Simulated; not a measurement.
## Ta2NO2 monolayer: following an unstable mode

Aim: this structure of Ta2NO2 monolayer is to be tested for unstable modes, and one is followed downhill.

Calculated with an electronic-structure code; DFT PBEsol, scalar-relativistic, plane waves, PAW.

## 1. The starting structure

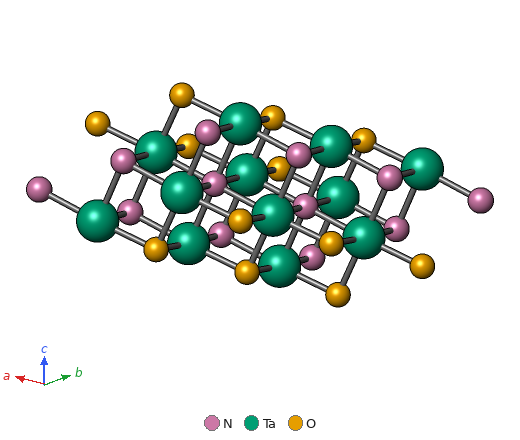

Start, viewed from a free direction; nitrogen pink, tantalum teal, oxygen orange. 3×2×1 cells are drawn. Some periodic images of atoms are drawn too.

The cell holds 5 atoms: 1 N, 2 Ta and 2 O. Its edges and angles: a = 3.102 Å, b = 3.102 Å, c = 32.600 Å, α = 90.0°, β = 90.0°, γ = 120.0°. Vacuum lies along c.

## 2. Response at finite wavevector

The cell comes from relaxations at this level that are not shown. Stability and thermal properties need the whole zone. Linear response on a 4×4×1 q mesh gives force constants as far as a supercell of that size would.

Input file input.yaml:

```yaml
crystal:
  lattice:
    - [3.1019748692, 0.0, 0.0]
    - [-1.5509874346, 2.6863890387, 0.0]
    - [0.0, 0.0, 32.6]
  atoms:
    - { symbol: "N", position: [0.0, 0.0, 0.3067484663] }
    - { symbol: Ta, position: [0.3333333333, 0.6666666667, 0.3430498251] }
    - { symbol: Ta, position: [0.6666666667, 0.3333333333, 0.2704471075] }
    - { symbol: O, position: [0.6666666667, 0.3333333333, 0.3761457021] }
    - { symbol: O, position: [0.3333333333, 0.6666666667, 0.2373512304] }
  periodic: [true, true, false]
kpoints:
  mp_grid: { grid: [20, 20, 1] }
hamiltonian:
  xc: pbesol
scf:
  occupations: { method: methfessel_paxton, width: 0.15 }
output:
  eigenvalues: true
phonons:
  method: dfpt
  qmesh: [4, 4, 1]
  temperatures: { t_max: 1000, t_step: 50 }
  qpath:
    path:
      - [0.0, 0.0, 0.0]
      - [0.5, 0.0, 0.0]
      - [0.33333333, 0.33333333, 0.0]
      - [0.0, 0.0, 0.0]
    npoints: 10
```

Started as:

```sh
$ dft run input.yaml --threads 8 --pin off --max-ram 14336MiB --backend cpu --events-out ev --progress --plain --runs-dir out
```

Numbers of over 12 decimals in the logs are rounded to 6 here.

Log:

```text
Warning: crystal.symmetry: narrowed to the stabiliser of the run's FFT grids — unitary ops 12 → 6. A phonons.method: dfpt run fills in the rows of the dynamical matrix that it does not solve by its symmetry operations, which is exact only for operations that map its FFT grids onto themselves: filled in by any other, the frequencies could depend on the order in which like atoms are typed, or, by more than the grids' own error, on where the crystal sits among the grids' points. Excluded: 6 operations. The run can therefore solve more perturbations, solve them on more k-points, or both, and cost more. [rest of the remark cut]
Engine: dft, aarch64-unknown-linux-gnu
Pseudopotentials: kind: paw
Pseudopotential: N, paw, valence charge 5, recommended cutoff 420 eV (normal), N.paw
Pseudopotential: Ta, paw, valence charge 13, recommended cutoff 420 eV (normal), Ta.paw
Pseudopotential: O, paw, valence charge 6, recommended cutoff 420 eV (normal), O.paw
Functional definition: PBEsol
  exchange = pbesol_x
  correlation = pbesol_c
Crystal: 5 atoms, lattice volume = 271.659 Å³
Basis set: ecut = 420 eV, 5305 PW (Γ), exchange–correlation on 48×48×450 points (8 copies of the dense FFT grid, shifted against one another)
Bands: 27, of which v1, the nominal top of the filled ones, is band 22 counted from 1 (21 counted from 0)
Symmetry: 12 space group operations
k-points: 44 of 400 (irreducible under 6 space group operations, time reversal used)
Non-local potential: N, projectors of the file, l = 0: 2, l = 1: 2, l = 2: 1
Non-local potential: Ta, projectors of the file, l = 0: 3, l = 1: 2, l = 2: 2, l = 3: 1
Non-local potential: O, projectors of the file, l = 0: 2, l = 1: 2, l = 2: 1
PAW form: soft (Blöchl's): semilocal exchange-correlation on the pseudo side does not see the compensation charge
PAW frozen core: N, regenerated for the run's functional, and the local potential with it (the file was generated under x = pbe(κ = 0.804, μ = 0.219515), c = pbe(β = 0.066725))
PAW frozen core: Ta, regenerated for the run's functional, and the local potential with it (the file was generated under x = pbe(κ = 0.804, μ = 0.219515), c = pbe(β = 0.066725))
PAW frozen core: O, regenerated for the run's functional, and the local potential with it (the file was generated under x = pbe(κ = 0.804, μ = 0.219515), c = pbe(β = 0.066725))
PAW one-centre angular grid: N, 110 points (default); XC on 64 Gauss nodes
PAW one-centre angular grid: Ta, 590 points (default); XC on 64 Gauss nodes
PAW one-centre angular grid: O, 110 points (default); XC on 64 Gauss nodes
Initial density: superposition of atomic densities (neutral atoms: chi_scale 0, normalization atom), corrected by the library's trained network
Initial wavefunctions: pseudopotential atomic-orbital guess
Functional: x = pbesol(κ = 0.804, μ = 0.123457), c = pbesol(β = 0.046)
SCF iter   1: F=—  HF=-21117.733631 eV  |F-HF|=—  |Δ(HF+E_count)|=         —  Δρ=7.75e-3  dr2=1.99e-1  ethr=1.77e-3  ⟨swp⟩=13.1  Hψ=9639  notcnv=0
preconditioner: auto → LDOS  [metal: Δε(μ)=0.069 eV  Ē_g=10.640 eV  σ=0.150 eV  W_gap=0.37  n_scr=20 (ndim 8)  ℏωp=11.7 eV  f_vac=0.774  D(μ)=1.49/eV (n_scr^D=10)  β→1.0]
SCF iter   2: F=—  HF=-21117.709324 eV  |F-HF|=—  |Δ(HF+E_count)|=   2.43e-2  S|Δr|=    0.00e0  Δρ=5.31e-3  dr2=5.69e-2  ethr=4.63e-4  ⟨swp⟩=3.1  Hψ=2824  notcnv=0  defer=32
SCF iter   3: F=—  HF=-21117.699697 eV  |F-HF|=—  |Δ(HF+E_count)|=   9.63e-3  S|Δr|=    0.00e0  Δρ=6.93e-4  dr2=9.47e-4  ethr=1.32e-4  ⟨swp⟩=2.8  Hψ=2134  notcnv=0  defer=32
SCF iter   4: F=—  HF=-21117.699678 eV  |F-HF|=—  |Δ(HF+E_count)|=   1.91e-5  S|Δr|=    0.00e0  Δρ=1.68e-4  dr2=7.82e-5  ethr=2.20e-6  ⟨swp⟩=3.9  Hψ=3081  notcnv=0  defer=32
SCF iter   5: F=—  HF=-21117.699686 eV  |F-HF|=—  |Δ(HF+E_count)|=   7.79e-6  S|Δr|=    0.00e0  Δρ=3.49e-5  dr2=1.53e-6  ethr=1.82e-7  ⟨swp⟩=3.5  Hψ=2759  notcnv=0  defer=32
SCF iter   6: F=—  HF=-21117.699690 eV  |F-HF|=—  |Δ(HF+E_count)|=   4.05e-6  S|Δr|=    0.00e0  Δρ=5.27e-6  dr2=3.92e-8  ethr=3.55e-9  ⟨swp⟩=4.0  Hψ=3017  notcnv=0  defer=32
SCF iter   7: F=—  HF=-21117.699690 eV  |F-HF|=—  |Δ(HF+E_count)|=   2.65e-7  S|Δr|=    0.00e0  Δρ=9.85e-7  dr2=1.90e-9  ethr=9.12e-11  ⟨swp⟩=4.2  Hψ=3162  notcnv=0  defer=32
SCF iter   8: F=—  HF=-21117.699690 eV  |F-HF|=—  |Δ(HF+E_count)|=   4.41e-8  S|Δr|=    0.00e0  Δρ=1.92e-7  dr2=8.97e-11  ethr=4.41e-12  ⟨swp⟩=4.1  Hψ=3142  notcnv=0  defer=32
SCF iter   9: F=-21117.699690 eV  HF=-21117.699690 eV  |F-HF|=2.91e-11  |Δ(HF+E_count)|=  7.79e-10  S|Δr|=    0.00e0  Δρ=4.09e-8  dr2=3.29e-12  ethr=1.00e-12  ⟨swp⟩=22.8  Hψ=11853  notcnv=0
SCF 1 converged in 9 iterations: F = -21117.699690 eV  dr2 = 3.29e-12
  greatest PAW one-centre occupation: 1.000 electrons in one spin orbital (limit 2), on the Ta atom at site 2 (counted from 0), in its partial waves of l = 0
phonons: the bands overlap, so this run is a metal and interpolates without the dipole-dipole term. If the crystal is really an insulator or semiconductor, its LO-TO splitting is missing
NSCF: frozen V_eff on 44 k-points
WARN: eigensolver did not converge (k=1): 1 band(s) unlocked after 2 eigensolves, warm-restarted (20 sweeps on the last) at ethr=1.71e-12 eV (storage-precision floor; scheduled 1.00e-12 eV) (lowest unlocked band 26, counted from 0; max residual 1.87e-5 eV among the unlocked bands, 1.87e-5 eV over every band; other slots of this pass that fall short are told together in one closing line; warning suppressed until the next SCF loop or pass starts)
WARN: eigensolver did not converge in 4 slots of this pass, the one above among them; of largest residual over every band (k=11): 1 band(s) unlocked (lowest unlocked band 26, counted from 0; max residual 5.51e-5 eV among the unlocked bands, 5.51e-5 eV over every band); of lowest unlocked band (k=1): band 26
NSCF: frozen V_eff on 111 k-points
DFPT response loops at q = (0, 0, 0) (fractional): preconditioner auto → none (partly filled bands, converged f_vac=0.775); β = 0.50; Broyden in place of MSR1
NSCF: frozen V_eff on 420 k-points
DFPT response loops at q = (0, 0.25, 0) (fractional): mixed as the last ones told, above
NSCF: frozen V_eff on 222 k-points
DFPT response loops at q = (0, -0.5, 0) (fractional): mixed as the last ones told, above
NSCF: frozen V_eff on 800 k-points
DFPT response loops at q = (0.25, 0.25, 0) (fractional): mixed as the last ones told, above
SCF converged after 9 iterations
Stability not checked: this state was not tested for a lower state beside it, because cold or Methfessel-Paxton smearing, or corrected tetrahedra, fill the levels in a way that the test cannot read (fill_not_monotonic; see scf.lower_state_search)
Free energy (F): -21117.699690 eV
Harris-Foulkes:  -21117.699690 eV  (|F-HF|=2.91e-11)
Internal energy: -21117.698105 eV  (E = F + TS)
E sigma→0 (E₀):  -21117.699294 eV
Entropy (-TS):   -0.001585 eV (-0.317 meV/atom)
Fermi energy:    -5.350149 eV
--- Per-component energies (eV) ---
  E_band       = -1166.994985
  E_kinetic    = 1217.401757
  E_local      = -128970.878432  (includes V_loc(G=0)·N_el)
  E_nonlocal   = 176.666774
  E_hartree    = 63702.208857
  E_xc         = -640.937307
  E_vxc        = -672.836191  (∫ρ·V_xc dr)
  E_paw        = -16972.860542  (= ΣΔE_a)
  E_vpaw       = -321.772010  (= ΣTr[D̂ρ^β])
  E_aug_tail   = 0.005354  (compensation charges beyond the density's cutoff)
  E_ewald      = 60370.169467
  E_core_change = 0.525968  (= ΣΔE_core)
  E_smearing   = -0.001585  (= −TS)
  E_closure    = 0.000000  (closes the sum)
  Σ components = -21117.699690   (vs F -21117.699690, Δ=0.00e0)
--- Band table (eV; the first three rows and the last of 44) ---
  k-point 0: bands = [... 18 lower, -9.1557, -9.1557, -6.5874, -6.5874, -5.6707, -3.8640, -3.8640, -3.2938, ... 1 higher]
  k-point 1: bands = [... 18 lower, -9.2625, -9.2523, -6.5548, -6.4667, -5.6782, -3.8329, -3.8189, -3.2725, ... 1 higher]
  k-point 2: bands = [... 18 lower, -9.4810, -9.1037, -6.6047, -6.1662, -5.5962, -3.7277, -3.7097, -3.2142, ... 1 higher]
  k-point 43: bands = [... 18 lower, -10.2992, -10.0869, -5.5633, -5.0327, -5.0055, -2.8273, -2.5734, -2.5610, ... 1 higher]
--- Phonons (Γ-DFPT): 10 representative perturbations + reference (Σ response iterations 47) ---
  ASR residual: 4.948e-5 → 0.000e0 eV/Å²; symmetrization residual: 8.558e-6 eV/Å²
  The last average, over the group as it would stand without the narrowing to the FFT grids, took up to 3.350e-6 eV/Å² of the zone centre's force constants
  ASR residual per site (eV/Å²): 4.95e-5 9.34e-6 9.01e-6 1.85e-5 2.63e-5
  Γ frequencies (cm⁻¹): 0.00 0.00 0.00 113.07 113.07 199.58 383.43 383.43 391.85 391.85 557.21 563.44 600.41 639.17 639.17
--- Phonons (arbitrary-q DFPT): 4 irreducible q on the 4×4×1 mesh ---
  q = [0.0000, 0.0000, 0.0000] (star 1, of the zone-centre solve; hermiticity 5.13e-7, symmetrization 5.98e-14, taken by the last average 1.00e-7): -0.00 0.00 0.00 113.07 113.07 199.58 383.43 383.43 391.85 391.85 557.21 563.44 600.41 639.17 639.17
  q = [0.0000, 0.2500, 0.0000] (star 6, 15 solved perturbations on 210 of 400 k-point pairs; hermiticity 3.60e-7, symmetrization 9.85e-11, taken by the last average 2.02e-7): 75.14 75.91 109.38 109.55 142.65 168.06 368.66 388.03 409.09 421.78 517.31 524.01 595.73 621.31 639.27
  q = [0.0000, -0.5000, 0.0000] (star 3, 15 solved perturbations on 111 of 400 k-point pairs; hermiticity 1.40e-6, symmetrization 4.72e-11, taken by the last average 2.56e-7): -85.79 -65.22 4.66 38.00 120.50 124.55 389.53 406.72 418.37 426.29 488.71 492.15 579.57 611.53 612.64
  q = [0.2500, 0.2500, 0.0000] (star 6, 10 solved perturbations in 3050 linear systems a pass and spin channel, the states on 400 of 400 k-point pairs; hermiticity 4.25e-7, symmetrization 4.84e-11, taken by the last average 2.23e-7): -167.25 -28.81 50.54 96.06 122.21 151.77 377.75 406.18 415.97 424.32 487.98 489.83 570.28 611.22 632.70
  sum rule: each row above includes the acoustic sum rule's correction from the zone centre's row sums; it moved no ω² by more than (0.98 cm⁻¹)²
  mesh force constants: q→R imaginary residual 6.51e-18; ASR residual 4.948e-5 → 0.000e0 eV/Å²; symmetrization residual 2.132e-14 eV/Å²
  interpolated dispersion: 31 rows × 15 modes
  density of states and harmonic sums: on the 24×24×1 q-mesh, interpolated from the force constants of a 4×4×1 supercell (no non-analytic term)
  largest difference from the sums on the solved wave vectors: F 4.94e-2 eV, S 5.68e-5 and C_V 7.30e-6 eV/K
  zero-point energy: 0.306445 eV/cell   skipped modes (ω ≤ 0): 87, of them read as no rigid motion or as one in doubt: 84 (1.392e0 modes/cell left out, lowest -169.21 cm⁻¹)   left out of the sums: 9.32e-2 of the cell's modes: C_V's classical limit lies that fraction below 3 k_B per atom; for a crystal, a wire or a layer, F and S can be off by more, and a phonons.interpolated_qmesh denser along its periods is the remedy for the sampling
```

Run time: 19 min. Hardware: 8 threads of Arm Neoverse V1, shared host; peak memory 5.6 GiB; 2.4 h of CPU time.

Numbers from this step:

```yaml
gap_on_the_k_mesh: 0 eV
sum_rule_residual_before_enforcement: 4.95e-5 eV/Å²
lowest_frequency_on_the_path: -171.1 cm⁻¹
point_group: -3m
highest_frequency_on_the_path_or_at_a_solved_wavevector: 651 cm⁻¹
area_per_atom: 1.667 Å²
highest_optical_mode_at_the_zone_centre_no_lo_to_term: 639.2 cm⁻¹
lowest_optical_zone_centre_mode: 113.1 cm⁻¹
lowest_mode_on_the_q_mesh_acoustic_modes_at_gamma_apart: -167.2 cm⁻¹
```

Frequencies (cm⁻¹) solved at each irreducible wavevector; negative means imaginary. Frequencies by wavevector, by row:

| q in reciprocal lattice units | star | mode 1 | mode 2 | mode 3 | mode 4 | mode 13 | mode 14 | mode 15 |
| --- | --- | --- | --- | --- | --- | --- | --- | --- |
| 0 0 0 | 1 | 0 | 0 | 0 | 113.1 | 600.4 | 639.2 | 639.2 |
| 0 0.25 0 | 6 | 75.1 | 75.9 | 109.4 | 109.5 | 595.7 | 621.3 | 639.3 |
| 0 -0.5 0 | 3 | -85.8 | -65.2 | 4.7 | 38 | 579.6 | 611.5 | 612.6 |
| 0.25 0.25 0 | 6 | -167.2 | -28.8 | 50.5 | 96.1 | 570.3 | 611.2 | 632.7 |

Interpolated from a 4×4×1 q mesh. The phonon branches at the labelled points (cm⁻¹):

| point | branch 1 | branch 2 | branch 3 | branch 4 | branch 12 | branch 13 | branch 14 | branch 15 |
| --- | --- | --- | --- | --- | --- | --- | --- | --- |
| Γ | 0 | 0 | 0 | 113 | 563 | 600 | 639 | 639 |
| M | -86 | -65 | 5 | 38 | 492 | 580 | 612 | 613 |
| K | -63 | -63 | 40 | 82 | 480 | 586 | 586 | 618 |
| Γ | 0 | 0 | 0 | 113 | 563 | 600 | 639 | 639 |

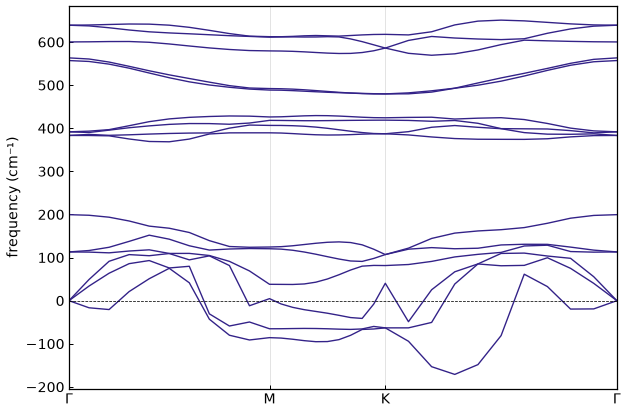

Phonon branches along the path.

Symmetry leaves 4 wavevectors to solve. The lowest mode among them, the acoustic zeros apart, lies at q = (0.25, 0.25, 0) and is imaginary, 167.2i cm⁻¹, so the energy falls along it. Between them the interpolated path dips to 171i cm⁻¹.

## 3. The mode frozen in, largest atomic shift 0 Å

The mode followed lies at q = (0, -0.5, 0) with frequency 65.2i cm⁻¹, one of the unstable modes though not the softest. At small amplitude the distorted cell has space group no. 11 by a symmetry search on the positions. The undistorted cell that holds it gives the zero of energy on the same k mesh.

System of this step: Ta2NO2 monolayer. The cell holds 10 atoms: 2 N, 4 Ta and 4 O. Cell: a = 3.102 Å, b = 5.373 Å, c = 32.600 Å, α = 90.0°, β = 90.0°, γ = 90.0°. It derives from Ta2NO2. Vacuum lies along c.

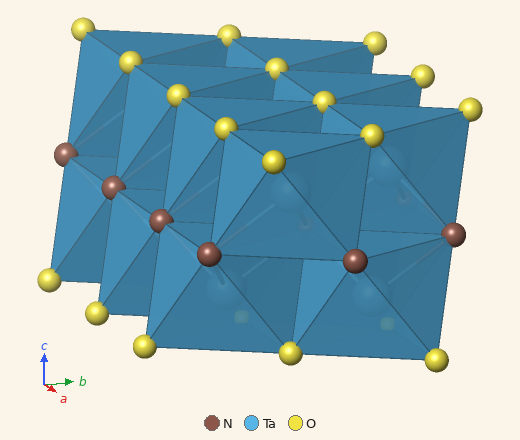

The cell of this step (nitrogen brown, tantalum blue, oxygen yellow). 3×1×1 cells are drawn. Some periodic images of atoms are drawn too.

Input file input.yaml:

```yaml
crystal:
  lattice:
    - [3.1019748692, 0.0, 0.0]
    - [0.0, 5.3727780773, 0.0]
    - [0.0, 0.0, 32.6]
  atoms:
    - { symbol: "N", position: [0.5, 0.5, 0.3067484663] }
    - { symbol: "N", position: [0.0, 0.0, 0.3067484663] }
    - { symbol: Ta, position: [0.0, 0.3333333333, 0.3430498251] }
    - { symbol: Ta, position: [0.5, 0.8333333333, 0.3430498251] }
    - { symbol: Ta, position: [0.5, 0.1666666667, 0.2704471075] }
    - { symbol: Ta, position: [1.0, 0.6666666667, 0.2704471075] }
    - { symbol: O, position: [0.5, 0.1666666667, 0.3761457021] }
    - { symbol: O, position: [1.0, 0.6666666667, 0.3761457021] }
    - { symbol: O, position: [0.0, 0.3333333333, 0.2373512304] }
    - { symbol: O, position: [0.5, 0.8333333333, 0.2373512304] }
  periodic: [true, true, false]
kpoints:
  mp_grid: { grid: [12, 8, 1] }
hamiltonian:
  xc: pbesol
scf:
  occupations: { method: methfessel_paxton, width: 0.15 }
output:
  forces: true
  stress: true
  eigenvalues: true
```

Log:

```text
[...]
Crystal: 10 atoms, lattice volume = 543.319 Å³
Basis set: ecut = 420 eV, 10647 PW (Γ), exchange–correlation on 48×72×450 points (8 copies of the dense FFT grid, shifted against one another)
Bands: 53, of which v1, the nominal top of the filled ones, is band 43 counted from 1 (42 counted from 0)
Symmetry: 8 space group operations
[...]
k-points: 35 of 96
[...]
k-point 0: bands = [... 39 lower, -9.1560, -7.6171, -6.5906, -6.5885, -5.6730, -4.1331, -3.8672, -3.8655, ... 6 higher]
  k-point 1: bands = [... 39 lower, -9.2244, -7.6050, -6.5548, -6.4051, -5.6742, -4.0965, -3.8159, -3.7987, ... 6 higher]
  k-point 2: bands = [... 39 lower, -9.0511, -7.5470, -6.6955, -5.9829, -5.4979, -4.0639, -3.9033, -3.8513, ... 6 higher]
  k-point 34: bands = [... 39 lower, -9.5167, -7.6153, -7.6153, -4.1311, -4.1311, -3.4197, -3.4197, -3.2959, ... 6 higher]
[key lines of the parts left out:]
SCF converged after 7 iterations
Free energy (F): -42235.396708 eV
Fermi energy:    -5.289868 eV
P = ½ c Tr σ = 0.0194 N/m
```

The job ended after 12 s (8 threads; peak memory 2.1 GiB).

Numbers from this step:

```yaml
energy_from_the_undistorted_cell: 0 meV/atom
```

## 4. The mode frozen in, largest atomic shift 0.08 Å

The atoms are moved along the unstable eigenvector, the largest shift by 0.08 Å, with the cell fixed.

Input file input.yaml:

```yaml
crystal:
  lattice:
    - [3.1019748692, 0.0, 0.0]
    - [0.0, 5.3727780773, 0.0]
    - [0.0, 0.0, 32.6]
  atoms:
    - { symbol: "N", position: [0.5, 0.5145267785, 0.3072870952] }
    - { symbol: "N", position: [0.0, -0.0145267785, 0.3062098374] }
    - { symbol: Ta, position: [0.0, 0.325783046, 0.3415230952] }
    - { symbol: Ta, position: [0.5, 0.8408836207, 0.3445765549] }
    - { symbol: Ta, position: [0.5, 0.174216954, 0.2719738374] }
    - { symbol: Ta, position: [1.0, 0.6591163793, 0.2689203776] }
    - { symbol: O, position: [0.5, 0.1648335285, 0.3769413015] }
    - { symbol: O, position: [1.0, 0.6684998048, 0.3753501027] }
    - { symbol: O, position: [0.0, 0.3351664715, 0.2365556311] }
    - { symbol: O, position: [0.5, 0.8315001952, 0.2381468298] }
  periodic: [true, true, false]
kpoints:
  mp_grid: { grid: [12, 8, 1] }
hamiltonian:
  xc: pbesol
scf:
  occupations: { method: methfessel_paxton, width: 0.15 }
output:
  forces: true
  stress: true
  eigenvalues: true
```

Log:

```text
[...]
Crystal: 10 atoms, lattice volume = 543.319 Å³
Basis set: ecut = 420 eV, 10647 PW (Γ), exchange–correlation on 48×72×450 points (8 copies of the dense FFT grid, shifted against one another)
Bands: 53, of which v1, the nominal top of the filled ones, is band 43 counted from 1 (42 counted from 0)
Symmetry: 4 space group operations
[...]
k-points: 35 of 96
[...]
k-point 0: bands = [... 39 lower, -9.1137, -7.5839, -6.5232, -6.4880, -5.6178, -4.0430, -3.8608, -3.8333, ... 6 higher]
  k-point 1: bands = [... 39 lower, -9.2004, -7.5739, -6.4782, -6.3191, -5.6315, -4.0201, -3.8249, -3.7566, ... 6 higher]
  k-point 2: bands = [... 39 lower, -9.0194, -7.5269, -6.5852, -5.9222, -5.4932, -3.9814, -3.8678, -3.8549, ... 6 higher]
  k-point 34: bands = [... 39 lower, -9.4921, -7.5803, -7.5803, -4.1656, -4.1656, -3.3830, -3.3830, -3.2295, ... 6 higher]
[key lines of the parts left out:]
SCF converged after 7 iterations
Free energy (F): -42235.415481 eV
Fermi energy:    -5.227259 eV
P = ½ c Tr σ = 0.1949 N/m
```

Wall time 12 s (8 threads); peak memory 2.1 GiB.

Numbers from this step:

| Item | Value |
| --- | --- |
| energy from the undistorted cell | -1.894 meV/atom |

The energy, extrapolated to zero smearing, is -1.89 meV/atom against the undistorted cell.

(Part 1 of 2 ends here.)

[Logs are printed without paths, hosts, clocks, repeated set-up lines and the standing remarks that a program may print on its own settings, such as how far it seeks lower states.]

[Hosts, paths, dates, database ids (printed as entryN), source tags and the programs' standing remarks are cut or masked in the printed files.]
